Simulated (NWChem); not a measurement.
# TiH₃: energy and gradient calculation (part 1 of 3)

TiH₃, multiplicity 2, computed with MP2/6-31G, UHF (NWChem 7.3.0).

The geometry comes from this level: GFN2-xTB.

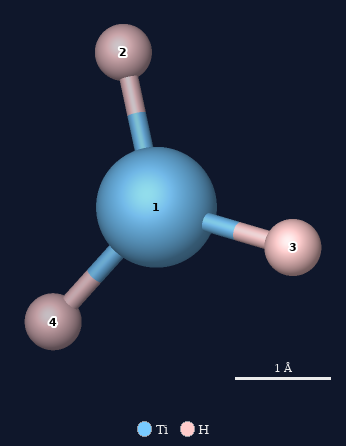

The structure as given in the input (ball-and-stick view, seen at a tilt; atoms are numbered from 1 in the order of the input). Sticks mark near contacts. Bond lengths as drawn: H–Ti 1.70 Å.

Input
```
start geom
title "TiH3"
memory total 2200 mb
charge 0

geometry units angstrom noautosym nocenter
   zmatrix
     Ti
     H 1 1.695011
     H 1 1.695103 2 119.99875
     H 1 1.695065 2 119.97847 3 179.97792
   end
end

basis spherical
   * library 6-31G
end

scf
   nopen 1
   uhf
   maxiter 60
end

mp2
   freeze core 5
end

task mp2 gradient
```

Hardware: 1 thread of Intel Xeon (Granite Rapids), 16 GiB of memory available, shared host.

Command:
```bash
nwchem geom.nw > geom.out
```

Log
```
Northwest Computational Chemistry Package (NWChem) 7.3.0
             --------------------------------------------------------

           Job information
           ---------------

    nwchem branch   = 7.3.0
    use scalapack   = T
    input           = geom.nw
    prefix          = geom.
    data base       = ./geom.db
    status          = startup
    nproc           =        1

           Memory information
           ------------------

    heap     =     72089600 doubles =      550.0 Mbytes
    stack    =     72089597 doubles =      550.0 Mbytes
    global   =    144179200 doubles =     1100.0 Mbytes (distinct from heap & stack)
    total    =    288358397 doubles =     2200.0 Mbytes
    verify   = yes
    hardfail = no

           Directory information
           ---------------------

  0 permanent = .
  0 scratch   = .

                                NWChem Input Module
                                -------------------

                                       TiH3
                                       ----

 Scaling coordinates for geometry "geometry" by  1.889725989
 (inverse scale =  0.529177249)

                             Geometry "geometry" -> ""
                             -------------------------

 Output coordinates in angstroms (scale by  1.889725989 to convert to a.u.)

  No.       Tag          Charge          X              Y              Z
 ---- ---------------- ---------- -------------- -------------- --------------
    1 Ti                  22.0000     0.00000000     0.00000000     0.00000000
    2 H                    1.0000     0.00000000     0.00000000     1.69501100
    3 H                    1.0000     1.46802075     0.00000000    -0.84751947
    4 H                    1.0000    -1.46828762    -0.00056583    -0.84698082

      Atomic Mass
      -----------

      Ti                45.948000
      H                  1.007825

 Effective nuclear repulsion energy (a.u.)      21.1451319758

            Nuclear Dipole moment (a.u.)
            ----------------------------
        X                 Y               Z
 ---------------- ---------------- ----------------
    -0.0005043013    -0.0010692677     0.0009650922

                                Z-matrix (user)
                                --------

 Units are Angstrom for bonds and degrees for angles

      Type          Name      I     J     K     L     M      Value
      ----------- --------  ----- ----- ----- ----- ----- ----------
    1 Stretch                  2     1                       1.69501
    2 Stretch                  3     1                       1.69510
    3 Bend                     3     1     2               119.99875
    4 Stretch                  4     1                       1.69507
    5 Bend                     4     1     2               119.97847
    6 Torsion                  4     1     2     3         179.97792

            XYZ format geometry
            -------------------
     4
 geometry
 Ti                    0.00000000     0.00000000     0.00000000
 H                     0.00000000     0.00000000     1.69501100
 H                     1.46802075     0.00000000    -0.84751947
 H                    -1.46828762    -0.00056583    -0.84698082

 ==============================================================================
                                internuclear distances
 ------------------------------------------------------------------------------
       center one      |      center two      | atomic units |  angstroms
 ------------------------------------------------------------------------------
    2 H                |   1 Ti               |     3.20311  |     1.69501
    3 H                |   1 Ti               |     3.20328  |     1.69510
    4 H                |   1 Ti               |     3.20321  |     1.69507
 ------------------------------------------------------------------------------
                         number of included internuclear distances:          3
 ==============================================================================

 ==============================================================================
                                 internuclear angles
 ------------------------------------------------------------------------------
        center 1       |       center 2       |       center 3       |  degrees
 ------------------------------------------------------------------------------
    2 H                |   1 Ti               |   3 H                |   120.00
    2 H                |   1 Ti               |   4 H                |   119.98
    3 H                |   1 Ti               |   4 H                |   120.02
 ------------------------------------------------------------------------------
                            number of included internuclear angles:          3
 ==============================================================================

 Summary of "ao basis" -> "" (spherical)
 ------------------------------------------------------------------------------
       Tag                 Description            Shells   Functions and Types
 ---------------- ------------------------------  ------  ---------------------
 *                           6-31G                    on all atoms

                      Basis "ao basis" -> "ao basis" (spherical)
                      -----
  [basis functions not shown]

 Summary of "ao basis" -> "ao basis" (spherical)
 ------------------------------------------------------------------------------
       Tag                 Description            Shells   Functions and Types
 ---------------- ------------------------------  ------  ---------------------
 Ti                          6-31G                  11       27   5s4p2d
 H                           6-31G                   2        2   2s

                                 NWChem SCF Module
                                 -----------------

                                       TiH3

  ao basis        = "ao basis"
  functions       =    33
  atoms           =     4
  alpha electrons =    13
  beta  electrons =    12
  charge          =   0.00
  wavefunction    = UHF
  input vectors   = atomic
  output vectors  = ./geom.movecs
  use symmetry    = F
  symmetry adapt  = F

 Summary of "ao basis" -> "ao basis" (spherical)
 ------------------------------------------------------------------------------
       Tag                 Description            Shells   Functions and Types
 ---------------- ------------------------------  ------  ---------------------
 Ti                          6-31G                  11       27   5s4p2d
 H                           6-31G                   2        2   2s

 Forming initial guess at       0.0s

      Superposition of Atomic Density Guess
      -------------------------------------

 Sum of atomic energies:        -849.79590720

      Non-variational initial energy
      ------------------------------

 Total energy =    -849.335217
 1-e energy   =   -1206.056596
 2-e energy   =     335.576247
 HOMO         =      -0.005194
 LUMO         =       0.024525

 Starting SCF solution at       0.2s

 ----------------------------------------------
         Quadratically convergent UHF

 Convergence threshold     :          1.000E-06
 Maximum no. of iterations :           60
 Integral*density screening:          1.000E-08
 ----------------------------------------------

              iter       energy          gnorm     gmax       time
             ----- ------------------- --------- --------- --------
                 1     -849.6985716028  8.91D-01  3.89D-01      0.3
                 2     -849.9678877394  2.39D-01  8.74D-02      0.6
                 3     -849.9892585239  4.12D-02  2.36D-02      1.2
                 4     -849.9903089689  1.67D-03  6.53D-04      1.9
                 5     -849.9903114799  5.27D-06  1.88D-06      3.3
                 6     -849.9903114799  6.62D-08  1.92D-08      4.3

       Final UHF  results
       ------------------

         Total SCF energy =   -849.990311479883
      One electron energy =  -1204.009444608861
      Two electron energy =    332.874001153182
 Nuclear repulsion energy =     21.145131975795

                       Sz =      0.5000
                 Sz(Sz+1) =      0.7500
                      S^2 =      0.7713

        Time for solution =      4.1s

          Final alpha eigenvalues
          -----------------------

              1
    1 -183.4144
    2  -21.5985
    3  -17.9698
    4  -17.9660
    5  -17.9660
    6   -3.0218
    7   -1.9680
    8   -1.9347
    9   -1.9347
   10   -0.5387
   11   -0.4206
   12   -0.4205
   13   -0.4136
   14    0.0282
   15    0.0411
   16    0.0412
   17    0.1033
   18    0.1100
   19    0.1100
   20    0.1513
   21    0.1513
   22    0.1917
   23    0.2554

          Final beta eigenvalues
          ----------------------

              1
    1 -183.4141
    2  -21.5799
    3  -17.9540
    4  -17.9540
    5  -17.9393
    6   -2.9518
    7   -1.8744
    8   -1.8744
    9   -1.8341
   10   -0.4684
   11   -0.4249
   12   -0.4249
   13    0.0387
   14    0.0594
   15    0.0594
   16    0.0673
   17    0.1327
   18    0.1327
   19    0.1592
   20    0.1661
   21    0.1662
   22    0.2170
   23    0.3027

                    UHF Final Alpha Molecular Orbital Analysis
                    ------------------------------------------

 Vector    3  Occ=1.000000D+00  E=-1.796976D+01
              MO Center=  5.0D-10,  8.3D-08, -8.2D-10, r^2= 2.9D-02
   Bfn.  Coefficient  Atom+Function         Bfn.  Coefficient  Atom+Function
  ----- ------------  ---------------      ----- ------------  ---------------
     4      0.996811  1 Ti py

 Vector    4  Occ=1.000000D+00  E=-1.796603D+01
              MO Center=  1.5D-06, -4.4D-09, -2.8D-06, r^2= 2.9D-02
   Bfn.  Coefficient  Atom+Function         Bfn.  Coefficient  Atom+Function
  ----- ------------  ---------------      ----- ------------  ---------------
     3      0.966722  1 Ti px                 5     -0.244194  1 Ti pz

 Vector    5  Occ=1.000000D+00  E=-1.796603D+01
              MO Center= -1.5D-06, -4.3D-09,  2.8D-06, r^2= 2.9D-02
   Bfn.  Coefficient  Atom+Function         Bfn.  Coefficient  Atom+Function
  ----- ------------  ---------------      ----- ------------  ---------------
     5      0.966722  1 Ti pz                 3      0.244194  1 Ti px

 Vector    6  Occ=1.000000D+00  E=-3.021799D+00
              MO Center=  4.3D-07,  2.1D-06, -7.1D-07, r^2= 3.3D-01
   Bfn.  Coefficient  Atom+Function         Bfn.  Coefficient  Atom+Function
  ----- ------------  ---------------      ----- ------------  ---------------
     6      1.077688  1 Ti s                  2     -0.427097  1 Ti s

 Vector    7  Occ=1.000000D+00  E=-1.968009D+00
              MO Center=  5.2D-07, -1.2D-06, -9.7D-07, r^2= 3.9D-01
   Bfn.  Coefficient  Atom+Function         Bfn.  Coefficient  Atom+Function
  ----- ------------  ---------------      ----- ------------  ---------------
     8      1.057721  1 Ti py                 4     -0.351635  1 Ti py

 Vector    8  Occ=1.000000D+00  E=-1.934686D+00
              MO Center=  1.5D-03,  1.6D-06, -2.9D-03, r^2= 3.9D-01
   Bfn.  Coefficient  Atom+Function         Bfn.  Coefficient  Atom+Function
  ----- ------------  ---------------      ----- ------------  ---------------
     9      1.024886  1 Ti pz                 5     -0.340723  1 Ti pz
     7      0.249865  1 Ti px

 Vector    9  Occ=1.000000D+00  E=-1.934676D+00
              MO Center= -1.5D-03,  1.7D-06,  2.9D-03, r^2= 3.9D-01
   Bfn.  Coefficient  Atom+Function         Bfn.  Coefficient  Atom+Function
  ----- ------------  ---------------      ----- ------------  ---------------
     7      1.024885  1 Ti px                 3     -0.340722  1 Ti px
     9     -0.249864  1 Ti pz

 Vector   10  Occ=1.000000D+00  E=-5.387430D-01
              MO Center= -3.1D-05, -2.8D-05,  6.6D-05, r^2= 1.3D+00
   Bfn.  Coefficient  Atom+Function         Bfn.  Coefficient  Atom+Function
  ----- ------------  ---------------      ----- ------------  ---------------
    22      0.550382  1 Ti d  2              27      0.326898  1 Ti d  2
    20      0.317791  1 Ti d  0              25      0.188742  1 Ti d  0

 Vector   11  Occ=1.000000D+00  E=-4.205505D-01
              MO Center= -3.0D-01, -1.4D-04,  6.0D-01, r^2= 2.6D+00
   Bfn.  Coefficient  Atom+Function         Bfn.  Coefficient  Atom+Function
  ----- ------------  ---------------      ----- ------------  ---------------
    29      0.361319  2 H  s                 33     -0.254688  4 H  s
    28      0.242950  2 H  s                 20      0.224351  1 Ti d  0
    13      0.222400  1 Ti pz                25      0.199639  1 Ti d  0
     9     -0.173576  1 Ti pz                32     -0.171307  4 H  s

 Vector   12  Occ=1.000000D+00  E=-4.205005D-01
              MO Center=  3.0D-01, -1.5D-04, -6.0D-01, r^2= 2.6D+00
   Bfn.  Coefficient  Atom+Function         Bfn.  Coefficient  Atom+Function
  ----- ------------  ---------------      ----- ------------  ---------------
    31      0.355933  3 H  s                 33     -0.270435  4 H  s
    21      0.258590  1 Ti d  1              30      0.239385  3 H  s
    26      0.230251  1 Ti d  1              11      0.222496  1 Ti px
    32     -0.181831  4 H  s                  7     -0.173636  1 Ti px

 Vector   13  Occ=1.000000D+00  E=-4.135652D-01
              MO Center= -1.8D-03, -9.8D-05,  3.3D-03, r^2= 2.9D+00
   Bfn.  Coefficient  Atom+Function         Bfn.  Coefficient  Atom+Function
  ----- ------------  ---------------      ----- ------------  ---------------
    10      0.497611  1 Ti s                 22      0.303602  1 Ti d  2
     6     -0.258720  1 Ti s                 20      0.174766  1 Ti d  0
    29     -0.165184  2 H  s                 31     -0.163807  3 H  s
    33     -0.164462  4 H  s                 27      0.160985  1 Ti d  2

 Vector   14  Occ=0.000000D+00  E= 2.822032D-02
              MO Center=  5.6D-07,  6.7D-04, -1.2D-06, r^2= 9.4D+00
   Bfn.  Coefficient  Atom+Function         Bfn.  Coefficient  Atom+Function
  ----- ------------  ---------------      ----- ------------  ---------------
    16      0.833803  1 Ti py                12      0.218625  1 Ti py

 Vector   15  Occ=0.000000D+00  E= 4.111805D-02
              MO Center=  1.0D-01,  4.7D-05, -2.0D-01, r^2= 6.6D+00
   Bfn.  Coefficient  Atom+Function         Bfn.  Coefficient  Atom+Function
  ----- ------------  ---------------      ----- ------------  ---------------
    17      0.712223  1 Ti pz                20     -0.333095  1 Ti d  0
    25     -0.269229  1 Ti d  0              22      0.192287  1 Ti d  2
    13      0.175720  1 Ti pz                15      0.171425  1 Ti px
    27      0.155429  1 Ti d  2

 Vector   16  Occ=0.000000D+00  E= 4.115165D-02
              MO Center= -1.0D-01,  5.3D-05,  2.0D-01, r^2= 6.6D+00
   Bfn.  Coefficient  Atom+Function         Bfn.  Coefficient  Atom+Function
  ----- ------------  ---------------      ----- ------------  ---------------
    15      0.712275  1 Ti px                21     -0.384705  1 Ti d  1
    26     -0.310985  1 Ti d  1              11      0.175630  1 Ti px
    17     -0.171438  1 Ti pz

 Vector   17  Occ=0.000000D+00  E= 1.032876D-01
              MO Center= -6.3D-04, -7.4D-04,  1.2D-03, r^2= 1.2D+01
   Bfn.  Coefficient  Atom+Function         Bfn.  Coefficient  Atom+Function
  ----- ------------  ---------------      ----- ------------  ---------------
    14      1.979787  1 Ti s                 10      1.075614  1 Ti s
    29     -0.299847  2 H  s                 31     -0.299713  3 H  s
    33     -0.299776  4 H  s

 Vector   18  Occ=0.000000D+00  E= 1.099828D-01
              MO Center= -8.4D-07,  1.0D-05, -3.8D-06, r^2= 9.1D-01
   Bfn.  Coefficient  Atom+Function         Bfn.  Coefficient  Atom+Function
  ----- ------------  ---------------      ----- ------------  ---------------
    19      0.592935  1 Ti d -1              24      0.572558  1 Ti d -1

 Vector   19  Occ=0.000000D+00  E= 1.099853D-01
              MO Center=  3.3D-06,  1.0D-05, -7.3D-07, r^2= 9.1D-01
   Bfn.  Coefficient  Atom+Function         Bfn.  Coefficient  Atom+Function
  ----- ------------  ---------------      ----- ------------  ---------------
    18      0.592937  1 Ti d -2              23      0.572556  1 Ti d -2
```

Time and hardware: the NWChem run behind this (4 atoms in its input) took 11 s on one thread of Intel Xeon 6975P-C (Granite Rapids). The machine was shared, so the time is rough.
